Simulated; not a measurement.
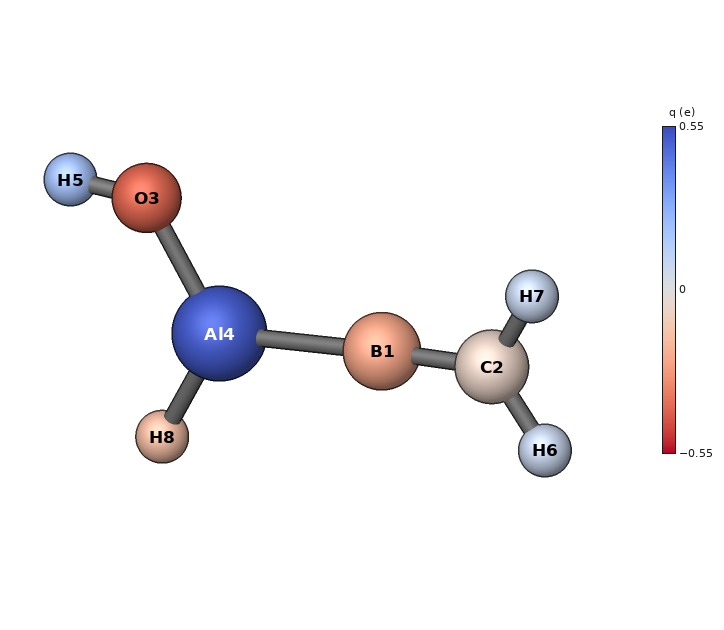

Atoms are coloured by their Mulliken charges. The computed structure is the end point of a PBE-D4/def2-SVP optimisation. No frequency run is at hand to confirm it as a minimum. Method: RKS PBE-D4/def2-SVP.

Give the Mulliken charges atom by atom.

```tsv
atom	value (e)
B1	−0.24
C2	−0.06
O3	−0.40
Al4	0.50
H5	0.19
H6	0.08
H7	0.08
H8	−0.15
```

Mulliken values depend strongly on the basis set and can even reverse the polarity of a bond.

Timing: the run behind this (8 atoms in its input) needed 33 s of wall time on 2 threads of Arm Neoverse V2. The host was shared, and the program was a development build.
